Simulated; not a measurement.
# C$_{3}$H$_{5}$B: a changed input and its effect

System: C$_{3}$H$_{5}$B.
Method of run 1: RKS wB97M-V/def2-TZVPP.

The geometry comes from this level: PBE0-D4/def2-TZVP. Text and figures count atoms from 1; the logs count them from 0 in places.

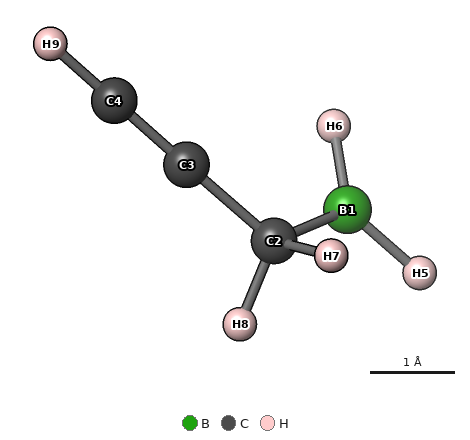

Figure 1. The input geometry (ball-and-stick view, seen at a tilt; atoms are numbered from 1 in the order of the input). Bond lengths as drawn: B–C 1.56 Å, B–H 1.19 to 1.20 Å, C–C 1.20 to 1.45 Å and C–H 1.06 to 1.10 Å.

## Input file, run 1
```yaml
crystal:
  periodic: [false, false, false]
  atoms:
    - {symbol: B, position_ang: [-0.398931, 0.905357, -1.150614]}
    - {symbol: C, position_ang: [0.291758, -0.327541, -0.484834]}
    - {symbol: C, position_ang: [0.161506, -0.488164, 0.948416]}
    - {symbol: C, position_ang: [0.042398, -0.604528, 2.137318]}
    - {symbol: H, position_ang: [-0.288827, 1.032294, -2.335559]}
    - {symbol: H, position_ang: [-1.020212, 1.706751, -0.521230]}
    - {symbol: H, position_ang: [1.353505, -0.293579, -0.775113]}
    - {symbol: H, position_ang: [-0.078332, -1.222323, -1.009316]}
    - {symbol: H, position_ang: [-0.062864, -0.708268, 3.190942]}
basis:
  gaussian: {orbitals: def2-TZVPP}
hamiltonian: {xc: {name: wB97M-V}}
```

Command:
```bash
dft run in.yaml --threads 2 --pin off --events-out ev --progress --plain --max-ram 4352MiB
```

Hardware: 2 threads of Intel Xeon @ 2.50GHz, 11 GiB of memory available, shared host.

## Output (run 1)
```
Functional definition: wB97M-V
  parameter omega = 0.3/bohr
  parameter cx = 0.15
  parameter cx01 = 1.007
  parameter cx10 = 0.259
  parameter css00 = 0.443
  parameter css04 = -1.437
  parameter css10 = -4.535
  parameter css20 = -3.390
  parameter css43 = 4.278
  parameter cos00 = 1.000
  parameter cos10 = 1.358
  parameter cos20 = 2.924
  parameter cos21 = -8.812
  parameter cos60 = -1.390
  parameter cos61 = 9.142
  parameter b = 6.0
  parameter c = 0.01
  gx(w, u) = 1 - cx + cx01*u + cx10*w
  gss(w, u) = css00 + css04*u^4 + css10*w + css20*w^2 + css43*w^4*u^3
  gos(w, u) = cos00 + cos10*w + (cos20 + cos21*u)*w^2 + (cos60 + cos61*u)*w^6
  exchange = spin_sum(e_x_unif_sr(omega)*gx(b97_w, b97_u_x)) + cx*exact_x_sr(omega) + exact_x_lr(omega)
  correlation = spin_sum(e_c_pw_mod_same_spin*gss(b97_w, b97_u_same))
      + integral(e_c_pw_mod_opposite_spin*gos(b97_w_opposite, b97_u_opposite)) + vv10(b, c)
1004 factors; their error is unknown
268 factors; integrals over basis functions are off by at most 1.3e-5 eV
mean field evaluation 1: about -3861.9616 eV, gradient 3.9e1 eV
mean field evaluation 2: about -3864.2814 eV, gradient 2.4e1 eV
mean field evaluation 4: about -3865.5729 eV, gradient 2.6e0 eV
mean field evaluation 8: about -3865.5978 eV, gradient 5.0e-2 eV
mean field evaluation 16: about -3865.5836 eV, gradient 9.9e-5 eV
mean field -3865.58360335 eV, -142.0575772363 hartree, gradient 2.4e-5 eV, S^2 0.000000; 0 other end points of the search recorded, 0 dependent functions left out
reference -3865.58365416 eV, -142.0575791038 hartree; 14, 14 occupied and 180, 180 virtual orbitals, 1004 factors
Total energy: -3865.58365416 eV, -142.0575791038 hartree
```

For run 2 the input was changed thus:
```diff
-    - {symbol: B, position_ang: [-0.398931, 0.905357, -1.150614]}
-    - {symbol: C, position_ang: [0.291758, -0.327541, -0.484834]}
-    - {symbol: C, position_ang: [0.161506, -0.488164, 0.948416]}
-    - {symbol: C, position_ang: [0.042398, -0.604528, 2.137318]}
-    - {symbol: H, position_ang: [-0.288827, 1.032294, -2.335559]}
-    - {symbol: H, position_ang: [-1.020212, 1.706751, -0.521230]}
-    - {symbol: H, position_ang: [1.353505, -0.293579, -0.775113]}
-    - {symbol: H, position_ang: [-0.078332, -1.222323, -1.009316]}
-    - {symbol: H, position_ang: [-0.062864, -0.708268, 3.190942]}
+    - {symbol: B, position_ang: [0.178158, -0.434914, 0.568476]}
+    - {symbol: C, position_ang: [-0.216681, -0.381314, -0.887284]}
+    - {symbol: C, position_ang: [-0.489416, 0.787911, -1.477117]}
+    - {symbol: C, position_ang: [0.557712, -0.452120, 1.896250]}
+    - {symbol: H, position_ang: [-0.694339, 0.863156, -2.541303]}
+    - {symbol: H, position_ang: [-0.502265, 1.713386, -0.910791]}
+    - {symbol: H, position_ang: [1.512946, -0.061226, 2.232904]}
+    - {symbol: H, position_ang: [-0.214688, -1.282610, -1.496675]}
+    - {symbol: H, position_ang: [-0.074534, -0.856396, 2.680612]}
```

How does run 2 compare with run 1?

With the same method and basis, run 2 lies 11.6 kcal/mol lower.

## Output (run 2)
```
Functional definition: wB97M-V
  parameter omega = 0.3/bohr
  parameter cx = 0.15
  parameter cx01 = 1.007
  parameter cx10 = 0.259
  parameter css00 = 0.443
  parameter css04 = -1.437
  parameter css10 = -4.535
  parameter css20 = -3.390
  parameter css43 = 4.278
  parameter cos00 = 1.000
  parameter cos10 = 1.358
  parameter cos20 = 2.924
  parameter cos21 = -8.812
  parameter cos60 = -1.390
  parameter cos61 = 9.142
  parameter b = 6.0
  parameter c = 0.01
  gx(w, u) = 1 - cx + cx01*u + cx10*w
  gss(w, u) = css00 + css04*u^4 + css10*w + css20*w^2 + css43*w^4*u^3
  gos(w, u) = cos00 + cos10*w + (cos20 + cos21*u)*w^2 + (cos60 + cos61*u)*w^6
  exchange = spin_sum(e_x_unif_sr(omega)*gx(b97_w, b97_u_x)) + cx*exact_x_sr(omega) + exact_x_lr(omega)
  correlation = spin_sum(e_c_pw_mod_same_spin*gss(b97_w, b97_u_same))
      + integral(e_c_pw_mod_opposite_spin*gos(b97_w_opposite, b97_u_opposite)) + vv10(b, c)
1004 factors; their error is unknown
268 factors; integrals over basis functions are off by at most 1.2e-5 eV
mean field evaluation 1: about -3860.2380 eV, gradient 5.1e1 eV
mean field evaluation 2: about -3862.7837 eV, gradient 3.7e1 eV
mean field evaluation 4: about -3866.0789 eV, gradient 2.1e0 eV
mean field evaluation 8: about -3866.0992 eV, gradient 6.0e-2 eV
mean field evaluation 16: about -3866.0882 eV, gradient 9.4e-5 eV
mean field -3866.08816454 eV, -142.0761195181 hartree, gradient 3.8e-5 eV, S^2 0.000000; 0 other end points of the search recorded, 0 dependent functions left out
reference -3866.08821283 eV, -142.0761212927 hartree; 14, 14 occupied and 180, 180 virtual orbitals, 1004 factors
Total energy: -3866.08821283 eV, -142.0761212927 hartree
```

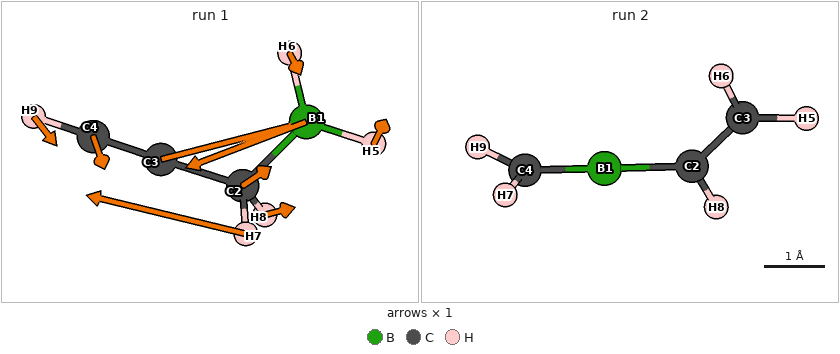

Figure 2. The two input geometries at one scale (ball-and-stick view, seen at a tilt). The orange arrows on the first give the shifts of the atoms after the best rigid fit, at true length. C3 moves most after the best rigid fit: 2.82 Å. By element the largest moves are C 2.82 Å, H 2.80 Å, B 2.24 Å. Among the contacts that change: C3–H5 3.647 → 1.086 Å, C3–C4 1.201 → 3.743 Å, C2–H7 1.101 → 3.582 Å, B1–H5 1.197 → 3.481 Å.

## The two runs side by side

```tsv
quantity	run 1	run 2
outcome	converged	converged
total energy (hartree)	−142.057579	−142.076121
basis functions	194	194
wall time (shared host)	9 s	10 s
```
